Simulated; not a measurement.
**HfB4Mo (HfMoB4, AlB2-type layers in turn): electron–phonon coupling and resistivity**

Aim: how strongly do electrons couple to phonons in HfB4Mo (HfMoB4, AlB2-type layers in turn), and what resistivity does that give?

Calculated with an electronic-structure code; DFT PBEsol, scalar-relativistic, plane waves, PAW.

The structure was built from a prototype and need not be the compound's stable phase.

## (1) The structure

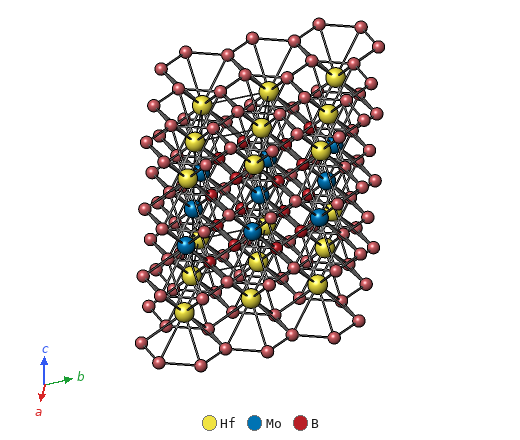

Start, viewed slightly off an axis; hafnium yellow, molybdenum blue, boron red. 2×2×1 cells are drawn. Some periodic images of atoms are drawn too.

## (2) Relaxing cell and atoms

Lattice constant and positions set the bands and the force constants, so the cell is relaxed first.

File input.yaml:

```yaml
crystal:
  lattice:
    - [3.09, 0.0, 0.0]
    - [-1.545, 2.67602, 0.0]
    - [0.0, 0.0, 6.55]
  atoms:
    - { symbol: Hf, position: [0.0, 0.0, 0.0] }
    - { symbol: Mo, position: [0.0, 0.0, 0.5] }
    - { symbol: B, position: [0.33333333, 0.66666667, 0.25] }
    - { symbol: B, position: [0.66666667, 0.33333333, 0.25] }
    - { symbol: B, position: [0.33333333, 0.66666667, 0.75] }
    - { symbol: B, position: [0.66666667, 0.33333333, 0.75] }
kpoints:
  mp_grid: { grid: [9, 9, 4] }
hamiltonian:
  xc: pbesol
scf:
  occupations: { method: gaussian, width: 0.1 }
output:
  forces: true
  stress: true
  eigenvalues: true
relax:
  adjacent_minimum: "off"
  f_tol: 0.005
  max_steps: 80
  cell: { stress_tol: 0.05 }
```

Run with:

```bash
$ dft run input.yaml --threads 4 --pin off --max-ram 16384MiB --backend cpu --events-out ev --progress --plain --runs-dir out
```

Numbers of over 12 decimals in the logs are rounded to 6 here.

Output:

```text
Engine: dft, aarch64-unknown-linux-gnu
Pseudopotentials: kind: paw
Pseudopotential: Hf, paw, valence charge 26, recommended cutoff 420 eV (normal), Hf.paw
Pseudopotential: Mo, paw, valence charge 14, recommended cutoff 420 eV (normal), Mo.paw
Pseudopotential: B, paw, valence charge 3, recommended cutoff 420 eV (normal), B.paw
Functional definition: PBEsol
  exchange = pbesol_x
  correlation = pbesol_c
Crystal: 6 atoms, lattice volume = 54.161 Å³
Basis set: ecut = 420 eV, 1041 PW (Γ), exchange–correlation on 48×48×90 points (8 copies of the dense FFT grid, shifted against one another)
Bands: 32, of which v1, the nominal top of the filled ones, is band 26 counted from 1 (25 counted from 0)
Symmetry: 24 space group operations
Space group: P6/mmm (ITA 191), of the structure as read, at distance tolerance 3.8e-5 Å
k-points: 36 of 324
Non-local potential: Hf, projectors of the file, l = 0: 3, l = 1: 2, l = 2: 2, l = 3: 3
Non-local potential: Mo, projectors of the file, l = 0: 3, l = 1: 2, l = 2: 2, l = 3: 1
Non-local potential: B, projectors of the file, l = 0: 2, l = 1: 2, l = 2: 1
PAW form: soft (Blöchl's): semilocal exchange-correlation on the pseudo side does not see the compensation charge
PAW frozen core: Hf, regenerated for the run's functional, and the local potential with it (the file was generated under x = pbe(κ = 0.804, μ = 0.219515), c = pbe(β = 0.066725))
PAW frozen core: Mo, regenerated for the run's functional, and the local potential with it (the file was generated under x = pbe(κ = 0.804, μ = 0.219515), c = pbe(β = 0.066725))
PAW frozen core: B, regenerated for the run's functional, and the local potential with it (the file was generated under x = pbe(κ = 0.804, μ = 0.219515), c = pbe(β = 0.066725))
PAW one-centre angular grid: Hf, 590 points (default); XC on 64 Gauss nodes
PAW one-centre angular grid: Mo, 590 points (default); XC on 64 Gauss nodes
PAW one-centre angular grid: B, 110 points (default); XC on 64 Gauss nodes
Initial density: superposition of atomic densities (neutral atoms: chi_scale 0, normalization atom), corrected by the library's trained network
Initial wavefunctions: pseudopotential atomic-orbital guess
Functional: x = pbesol(κ = 0.804, μ = 0.123457), c = pbesol(β = 0.046)
SCF iter   1: F=—  HF=-21110.323881 eV  |F-HF|=—  |Δ(HF+E_count)|=         —  Δρ=5.88e-3  dr2=5.17e-2  ethr=1.77e-3  ⟨swp⟩=5.5  Hψ=4296  notcnv=0
preconditioner: auto → Kerker (q_TF=auto, 2.710 Å⁻¹)  [metal: Δε(μ)=0.031 eV  Ē_g=14.088 eV  σ=0.100 eV  W_gap=0.17  n_scr=22 (ndim 8)  ℏωp=32.7 eV  f_vac=0.000  D(μ)=2.12/eV (n_scr^D=22)]
SCF iter   2: F=—  HF=-21110.319405 eV  |F-HF|=—  |Δ(HF+E_count)|=   4.48e-3  Δρ=3.57e-3  dr2=2.35e-2  ethr=9.94e-5  ⟨swp⟩=1.0  Hψ=1440  notcnv=0
SCF iter   3: F=—  HF=-21110.316561 eV  |F-HF|=—  |Δ(HF+E_count)|=   2.84e-3  Δρ=9.10e-4  dr2=8.41e-4  ethr=4.53e-5  ⟨swp⟩=2.1  Hψ=1667  notcnv=0  defer=1
SCF iter   4: F=—  HF=-21110.315650 eV  |F-HF|=—  |Δ(HF+E_count)|=   9.11e-4  Δρ=4.90e-4  dr2=2.34e-4  ethr=1.62e-6  ⟨swp⟩=2.1  Hψ=2054  notcnv=0
SCF iter   5: F=—  HF=-21110.315583 eV  |F-HF|=—  |Δ(HF+E_count)|=   6.64e-5  Δρ=1.19e-4  dr2=1.60e-5  ethr=4.51e-7  ⟨swp⟩=2.1  Hψ=1819  notcnv=0  defer=1
SCF iter   6: F=—  HF=-21110.315582 eV  |F-HF|=—  |Δ(HF+E_count)|=   1.73e-6  Δρ=3.68e-5  dr2=1.43e-6  ethr=3.07e-8  ⟨swp⟩=2.0  Hψ=1975  notcnv=0  defer=1
SCF iter   7: F=-21110.315581 eV  HF=-21110.315581 eV  |F-HF|=9.04e-9  |Δ(HF+E_count)|=   4.51e-7  Δρ=8.18e-6  dr2=2.28e-8  ethr=1.92e-10  ⟨swp⟩=6.5  Hψ=5300  notcnv=0
SCF 1 converged in 7 iterations: F = -21110.315581 eV  dr2 = 2.28e-8
  greatest PAW one-centre occupation: 0.999 electrons in one spin orbital (limit 2), on the Mo atom at site 1 (counted from 0), in its partial waves of l = 0
relax step   1: F+E_penalty+E_count = -21110.31558108 eV  Δ(F+E_penalty+E_count) = +0.000e0 eV  max|allowed force component| = 5.965e-1 eV/Å  Δτ_max = 0.0000 Å  P = +3.794 GPa  Ω = 54.161 Å³  (7 SCF iters, dr2 threshold 1.00e-7 eV, accepted)
Crystal: 6 atoms, lattice volume = 55.053 Å³
Basis set: ecut = 420 eV, 1055 PW (Γ), exchange–correlation on 48×48×90 points (8 copies of the dense FFT grid, shifted against one another)
Initial density: handed on by an earlier stage of this run
Initial wavefunctions: those handed on with the density
iter 1 solved again at ethr=1.08e-3 eV; its pass at ethr=3.10e-3 eV (dr2=5.63e-1 eV) is discarded
SCF iter   1: F=—  HF=-21110.434914 eV  |F-HF|=—  |Δ(HF+E_count)|=         —  Δρ=1.27e-2  dr2=5.68e-1  ethr=1.08e-3  ⟨swp⟩=1.0  Hψ=5725  notcnv=0
preconditioner: auto → Kerker (q_TF=auto, 2.702 Å⁻¹)  [metal: Δε(μ)=0.031 eV  Ē_g=13.969 eV  σ=0.100 eV  W_gap=0.17  n_scr=22 (ndim 8)  ℏωp=32.4 eV  f_vac=0.000  D(μ)=2.15/eV (n_scr^D=22)]
SCF iter   2: F=—  HF=-21110.399544 eV  |F-HF|=—  |Δ(HF+E_count)|=   3.54e-2  Δρ=7.90e-3  dr2=2.46e-1  ethr=1.08e-3  ⟨swp⟩=1.0  Hψ=1152  notcnv=0
SCF iter   3: F=—  HF=-21110.369786 eV  |F-HF|=—  |Δ(HF+E_count)|=   2.98e-2  Δρ=1.16e-3  dr2=3.29e-3  ethr=4.73e-4  ⟨swp⟩=2.1  Hψ=1473  notcnv=0  defer=1
SCF iter   4: F=—  HF=-21110.369411 eV  |F-HF|=—  |Δ(HF+E_count)|=   3.75e-4  Δρ=9.15e-4  dr2=4.16e-4  ethr=6.32e-6  ⟨swp⟩=2.0  Hψ=2114  notcnv=0  defer=1
SCF iter   5: F=—  HF=-21110.368907 eV  |F-HF|=—  |Δ(HF+E_count)|=   5.04e-4  Δρ=2.87e-4  dr2=5.01e-5  ethr=8.00e-7  ⟨swp⟩=2.0  Hψ=2070  notcnv=0  defer=1
SCF iter   6: F=—  HF=-21110.368871 eV  |F-HF|=—  |Δ(HF+E_count)|=   3.52e-5  Δρ=6.45e-5  dr2=3.46e-6  ethr=9.63e-8  ⟨swp⟩=2.0  Hψ=1745  notcnv=0  defer=1
SCF iter   7: F=-21110.368871 eV  HF=-21110.368871 eV  |F-HF|=3.59e-7  |Δ(HF+E_count)|=   2.78e-7  Δρ=1.82e-5  dr2=2.44e-7  ethr=1.15e-9  ⟨swp⟩=6.3  Hψ=5065  notcnv=0
SCF 2 converged in 7 iterations: F = -21110.368871 eV  dr2 = 2.44e-7
relax step   2: F+E_penalty+E_count = -21110.36887067 eV  Δ(F+E_penalty+E_count) = -5.329e-2 eV  max|allowed force component| = 2.029e-1 eV/Å  Δτ_max = 0.0601 Å  P = -0.930 GPa  Ω = 55.053 Å³  energy of the carried Pulay correction = -1.094e-3 eV  (7 SCF iters, dr2 threshold 6.00e-7 eV, accepted)
Crystal: 6 atoms, lattice volume = 54.861 Å³
iter 1 solved again at ethr=6.01e-5 eV; its pass at ethr=3.10e-3 eV (dr2=3.12e-2 eV) is discarded
SCF iter   1: F=—  HF=-21110.380674 eV  |F-HF|=—  |Δ(HF+E_count)|=         —  Δρ=3.05e-3  dr2=3.13e-2  ethr=6.01e-5  ⟨swp⟩=1.0  Hψ=4574  notcnv=0
preconditioner: auto → Kerker (q_TF=auto, 2.704 Å⁻¹)  [metal: Δε(μ)=0.100 eV  Ē_g=14.115 eV  σ=0.100 eV  W_gap=0.46  n_scr=22 (ndim 8)  ℏωp=32.5 eV  f_vac=0.000  D(μ)=1.75/eV (n_scr^D=10)]
SCF iter   2: F=—  HF=-21110.378712 eV  |F-HF|=—  |Δ(HF+E_count)|=   1.96e-3  Δρ=1.92e-3  dr2=1.38e-2  ethr=6.01e-5  ⟨swp⟩=1.0  Hψ=1152  notcnv=0
SCF iter   3: F=—  HF=-21110.377009 eV  |F-HF|=—  |Δ(HF+E_count)|=   1.70e-3  Δρ=3.16e-4  dr2=1.75e-4  ethr=2.66e-5  ⟨swp⟩=1.9  Hψ=1237  notcnv=0
SCF iter   4: F=—  HF=-21110.376957 eV  |F-HF|=—  |Δ(HF+E_count)|=   5.20e-5  Δρ=2.19e-4  dr2=2.92e-5  ethr=3.36e-7  ⟨swp⟩=2.0  Hψ=2085  notcnv=0
SCF iter   5: F=—  HF=-21110.376930 eV  |F-HF|=—  |Δ(HF+E_count)|=   2.76e-5  Δρ=7.46e-5  dr2=3.20e-6  ethr=5.61e-8  ⟨swp⟩=2.0  Hψ=1904  notcnv=0
SCF iter   6: F=-21110.376929 eV  HF=-21110.376929 eV  |F-HF|=4.83e-8  |Δ(HF+E_count)|=   9.41e-7  Δρ=1.44e-5  dr2=1.08e-7  ethr=1.15e-9  ⟨swp⟩=5.5  Hψ=4806  notcnv=0
SCF 3 converged in 6 iterations: F = -21110.376929 eV  dr2 = 1.08e-7
relax step   3: F+E_penalty+E_count = -21110.37692872 eV  Δ(F+E_penalty+E_count) = -8.058e-3 eV  max|allowed force component| = 5.185e-3 eV/Å  Δτ_max = 0.0153 Å  P = -0.092 GPa  Ω = 54.861 Å³  energy of the carried Pulay correction = -8.601e-4 eV  (6 SCF iters, dr2 threshold 6.00e-7 eV, accepted)
[...]
relax step   4: F+E_penalty+E_count = -21110.37696014 eV  Δ(F+E_penalty+E_count) = -3.142e-5 eV  max|allowed force component| = 3.848e-4 eV/Å  Δτ_max = 0.0004 Å  P = +0.003 GPa  Ω = 54.844 Å³  energy of the carried Pulay correction = -8.389e-4 eV  (5 SCF iters, dr2 threshold 3.43e-8 eV, accepted)
Initial wavefunctions: pseudopotential atomic-orbital guess (no wavefunctions were taken with the density)
iter 1 solved again at ethr=7.36e-8 eV; its pass at ethr=3.10e-3 eV (dr2=3.83e-5 eV) is discarded
SCF iter   1: F=—  HF=-21110.377802 eV  |F-HF|=—  |Δ(HF+E_count)|=         —  Δρ=6.94e-5  dr2=1.23e-7  ethr=7.36e-8  ⟨swp⟩=3.1  Hψ=7065  notcnv=0
preconditioner: auto → Kerker (q_TF=auto, 2.704 Å⁻¹)  [metal: Δε(μ)=0.092 eV  Ē_g=14.088 eV  σ=0.100 eV  W_gap=0.42  n_scr=22 (ndim 8)  ℏωp=32.5 eV  f_vac=0.000  D(μ)=1.63/eV (n_scr^D=4)]
SCF iter   2: F=—  HF=-21110.377788 eV  |F-HF|=—  |Δ(HF+E_count)|=   1.46e-5  Δρ=3.62e-5  dr2=5.75e-8  ethr=2.36e-10  ⟨swp⟩=2.0  Hψ=2078  notcnv=0
SCF iter   3: F=—  HF=-21110.377788 eV  |F-HF|=—  |Δ(HF+E_count)|=   8.45e-8  Δρ=1.82e-5  dr2=1.20e-8  ethr=1.11e-10  ⟨swp⟩=2.0  Hψ=1456  notcnv=0
SCF iter   4: F=—  HF=-21110.377788 eV  |F-HF|=—  |Δ(HF+E_count)|=   2.99e-8  Δρ=8.60e-7  dr2=7.53e-10  ethr=2.30e-11  ⟨swp⟩=2.2  Hψ=1746  notcnv=0
SCF iter   5: F=—  HF=-21110.377788 eV  |F-HF|=—  |Δ(HF+E_count)|=  7.28e-12  Δρ=5.25e-7  dr2=1.34e-10  ethr=1.45e-12  ⟨swp⟩=2.0  Hψ=1477  notcnv=0
SCF iter   6: F=-21110.377788 eV  HF=-21110.377788 eV  |F-HF|=3.64e-12  |Δ(HF+E_count)|=  7.28e-12  Δρ=1.14e-7  dr2=8.63e-12  ethr=1.00e-12  ⟨swp⟩=4.6  Hψ=4129  notcnv=0
SCF 5 converged in 6 iterations: F = -21110.377788 eV  dr2 = 8.63e-12
relax step   5: F+E_penalty+E_count = -21110.37778793 eV  Δ(F+E_penalty+E_count) = -8.278e-4 eV  max|allowed force component| = 4.035e-4 eV/Å  Δτ_max = 0.0000 Å  P = +0.019 GPa  Ω = 54.844 Å³  stress off target by 3.27e-2 GPa  SCF on the basis re-selected at this cell (its energy is not comparable with the rows above)  (6 SCF iters)
basis re-selected at this cell: Δ(F+E_penalty+E_count) = -8.278e-4 eV, ΔP = +0.016 GPa vs the last step (what re-selecting the basis moved, of the pressure what is left beyond the Pulay correction that the steps carried, after the strain that the cell walked since its last selection, with what the two solves' SCF thresholds leave and, on support functions, any second-order correction that the steps lacked; it is no m [...]
SCF converged after 6 iterations
Free energy (F): -21110.377788 eV
Harris-Foulkes:  -21110.377788 eV  (|F-HF|=3.64e-12)
Internal energy: -21110.369644 eV  (E = F + TS)
E sigma→0 (E₀):  -21110.373716 eV
Entropy (-TS):   -0.008144 eV (-1.357 meV/atom)
Fermi energy:    20.440493 eV
--- Per-component energies (eV) ---
  E_band       = 115.621988
  E_kinetic    = 1073.734549
  E_local      = -6754.422479  (includes V_loc(G=0)·N_el)
  E_nonlocal   = -1049.174342
  E_hartree    = 3119.887015
  E_xc         = -614.515335
  E_vxc        = -655.496782  (∫ρ·V_xc dr)
  E_paw        = -10254.245522  (= ΣΔE_a)
  E_vpaw       = 1261.206923  (= ΣTr[D̂ρ^β])
  E_aug_tail   = 0.000043  (compensation charges beyond the density's cutoff)
  E_ewald      = -6633.152808
  E_core_change = 1.519235  (= ΣΔE_core)
  E_smearing   = -0.008144  (= −TS)
  E_closure    = 0.000000  (closes the sum)
  Σ components = -21110.377788   (vs F -21110.377788, Δ=0.00e0)
--- Forces (eV/Å), atoms counted from 1 ---
  atom   1  Hf     0.00000000     0.00000000     0.00000000
  atom   2  Mo     0.00000000     0.00000000     0.00000000
  atom   3  B      0.00000000    -0.00000000     0.00040352
  atom   4  B     -0.00000000     0.00000000     0.00040352
  atom   5  B     -0.00000000    -0.00000000    -0.00040352
  atom   6  B     -0.00000000     0.00000000    -0.00040352
  max |Σ_I F_I| component: 3.70e-17 eV/Å
--- Stress (GPa, compression-positive) ---
        0.032674      -0.000000       0.000000
        0.000000       0.032674       0.000000
        0.000000       0.000000      -0.008781
  P = ⅓ Tr σ = 0.0189 GPa (0.189 kbar)
--- Band table (eV; the first three rows and the last of 36) ---
  k-point 0: bands = [... 22 lower, 18.4407, 18.4407, 18.7177, 18.7177, 19.6709, 19.6709, 21.5728, 22.8056, ... 2 higher]
  k-point 1: bands = [... 22 lower, 18.0149, 18.1903, 18.5889, 18.5889, 20.5980, 20.5980, 21.0367, 21.9313, ... 2 higher]
  k-point 2: bands = [... 22 lower, 17.5321, 18.7738, 18.7738, 18.9185, 20.3202, 21.3148, 21.3148, 21.4706, ... 2 higher]
  k-point 35: bands = [... 22 lower, 16.1059, 16.6538, 16.6538, 20.9212, 22.2333, 22.2333, 23.3202, 23.3202, ... 2 higher]
--- Relaxed structure (4 steps of the walk, 4 accepted, 1 SCFs on fresh bases) ---
  F+E_penalty+E_count = -21110.37778793 eV   max|allowed force component| = 4.035e-4 eV/Å   (the final SCF, on the basis selected at the relaxed cell)
  cell:  # Å, volume = 54.8438 Å³
    - [3.094585, 0.0, 0.0]
    - [-1.547293, 2.679989, 0.0]
    - [0.0, 0.0, 6.612895]
  atoms:
    - { symbol: Hf, position: [0, 0, 3.531243717001134e-19] }
    - { symbol: Mo, position: [0, 0, 0.500000] }
    - { symbol: B, position: [0.333333, 0.666667, 0.256770] }
    - { symbol: B, position: [0.666667, 0.333333, 0.256770] }
    - { symbol: B, position: [0.333333, 0.666667, 0.743230] }
    - { symbol: B, position: [0.666667, 0.333333, 0.743230] }
```

Wall time 4.9 s (4 threads of Arm Neoverse V2, shared host); peak memory 0.43 GiB.

Relaxation path:

```tsv
step	energy less that of the first step (eV)	largest force component (eV/Å)	pressure (GPa)	volume (Å³)
1	0.0000	0.5965	3.79	54.16
2	-0.0533	0.2029	-0.93	55.05
3	-0.0613	0.0052	-0.09	54.86
4	-0.0614	0.0004	0.00	54.84
5*	-0.0622	0.0004	0.02	54.84
```

Relaxation steps marked * repeat the geometry before them on a plane-wave basis chosen anew for their cell, so energy and pressure can jump there.

The run keeps the 24 symmetry operations that it works with, so distortions that break them were not tested.

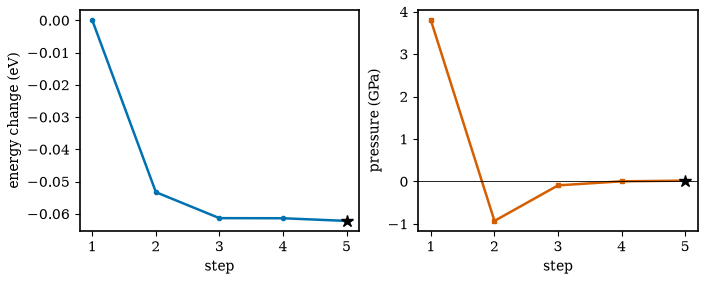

Energy and pressure along the relaxation. Stars mark steps on a basis chosen anew.

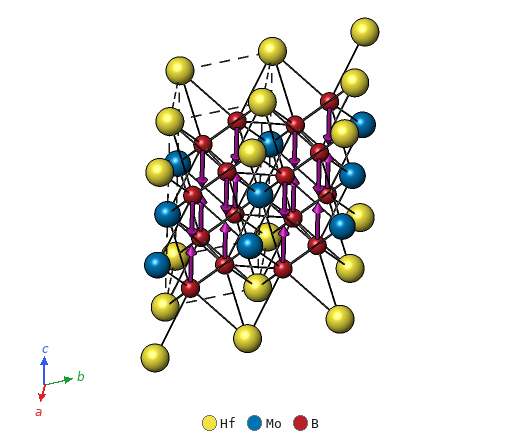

Displacements in the relaxation, exaggerated, measured against the changing cell; the longest in the cell stands for 0.04 Å. 2×2×1 cells are drawn. Some periodic images of atoms are drawn too.

```tsv
conventional cell, symmetrised	before	after	change
a (Å)	3.090	3.095	+0.1 %
b (Å)	3.090	3.095	+0.1 %
c (Å)	6.550	6.613	+1.0 %
volume (Å³/atom)	9.03	9.14	+1.3 %
```

The atoms that moved most (Å, as changes of fractional coordinates times the final cell):

```tsv
atom	dx	dy	dz	length
B6	0.000	0.000	-0.045	0.045
B5	0.000	0.000	-0.045	0.045
B4	0.000	0.000	0.045	0.045
B3	0.000	0.000	0.045	0.045
```

The relaxed structure:

```xyz
6
Lattice="3.0946 0.0000 0.0000 -1.5473 2.6800 0.0000 0.0000 0.0000 6.6129" Properties=species:S:1:pos:R:3 pbc="T T T"
Hf    0.0000    0.0000    0.0000
Mo    0.0000    0.0000    3.3064
B     0.0000    1.7867    1.6980
B     1.5473    0.8933    1.6980
B     0.0000    1.7867    4.9149
B     1.5473    0.8933    4.9149
```

This step gave:

```
pressure          : 0.01886 GPa
volume per atom   : 9.141 Å³
metallic on mesh  : yes
gap on the k-mesh : 0 eV
```

The largest force is now 4.0e-4 eV/Å and the largest stress component 0.033 GPa.

## (3) Relaxing tightly for phonons

Phonons are second derivatives about the minimum, so the remaining forces must be small: the thresholds are tightened.

File input.yaml:

```yaml
crystal:
  lattice:
    - [3.0945852498, 0.0, 0.0]
    - [-1.5472926249, 2.6799894405, 0.0]
    - [0.0, 0.0, 6.6128950169]
  atoms:
    - { symbol: Hf, position: [0.0, 0.0, 0.0] }
    - { symbol: Mo, position: [0.0, 0.0, 0.5] }
    - { symbol: B, position: [0.3333333333, 0.6666666667, 0.2567695154] }
    - { symbol: B, position: [0.6666666667, 0.3333333333, 0.2567695154] }
    - { symbol: B, position: [0.3333333333, 0.6666666667, 0.7432304846] }
    - { symbol: B, position: [0.6666666667, 0.3333333333, 0.7432304846] }
kpoints:
  mp_grid: { grid: [12, 12, 4] }
hamiltonian:
  xc: pbesol
scf:
  occupations: { method: methfessel_paxton, width: 0.2 }
output:
  forces: true
  stress: true
  eigenvalues: true
relax:
  adjacent_minimum: "off"
  f_tol: 0.001
  max_steps: 60
  cell: { stress_tol: 0.01 }
```

Output:

```text
[the first part of the log is left out]
  E_closure    = 0.000000  (closes the sum)
  Σ components = -21110.368323   (vs F -21110.368323, Δ=0.00e0)
--- Forces (eV/Å), atoms counted from 1 ---
  atom   1  Hf     0.00000000     0.00000000     0.00000000
  atom   2  Mo     0.00000000    -0.00000000     0.00000000
  atom   3  B     -0.00000000    -0.00000000     0.00022533
  atom   4  B     -0.00000000    -0.00000000     0.00022533
  atom   5  B      0.00000000    -0.00000000    -0.00022533
[...]
--- Relaxed structure (5 steps of the walk, 5 accepted, 2 SCFs on fresh bases) ---
[...]
cell:  # Å, volume = 54.8157 Å³
    - [3.097355, 0, 0.0]
    - [-1.548678, 2.682389, 0.0]
    - [0.0, 0.0, 6.597695]
  atoms:
    - { symbol: Hf, position: [0, 0, 0] }
    - { symbol: Mo, position: [0, 0, 0.500000] }
    - { symbol: B, position: [0.333333, 0.666667, 0.257039] }
    - { symbol: B, position: [0.666667, 0.333333, 0.257039] }
    - { symbol: B, position: [0.333333, 0.666667, 0.742961] }
    - { symbol: B, position: [0.666667, 0.333333, 0.742961] }
[key lines of the parts left out:]
P = ⅓ Tr σ = 0.0010 GPa (0.010 kbar)
```

Run time: 8.9 s. Hardware: 4 threads; peak memory 0.46 GiB; 33 s of CPU time.

The steps of the relaxation:

```tsv
step	energy less that of the first step (eV)	largest force component (eV/Å)	pressure (GPa)	volume (Å³)
1	0.0000	0.0231	-0.09	54.84
2	-0.0005	0.0049	0.18	54.78
3	-0.0005	0.0005	0.02	54.81
4	-0.0005	0.0001	0.00	54.82
5	-0.0005	0.0001	0.00	54.82
6	-0.0005	0.0002	0.00	54.82
7	-0.0005	0.0002	0.00	54.82
```

The log counts 2 steps on a newly chosen plane-wave basis, not all of them marked here; energy and pressure can jump at such steps.

```tsv
conventional cell, symmetrised	before	after	change
a (Å)	3.095	3.097	+0.1 %
b (Å)	3.095	3.097	+0.1 %
c (Å)	6.613	6.598	-0.2 %
volume (Å³/atom)	9.14	9.14	-0.1 %
```

Numbers from this step:

```
pressure        : 0.001046 GPa
volume per atom : 9.136 Å³
```

The largest force is now 2.3e-4 eV/Å and the largest stress component 0.0015 GPa, small enough for phonons.

(Continued in part 2 of 4.)

[Logs are printed without paths, hosts, clocks, repeated set-up lines and the standing remarks that a program may print on its own settings, such as how far it seeks lower states.]

[Hosts, paths, dates, database ids (printed as entryN), source tags and the programs' standing remarks are cut or masked in the printed files.]
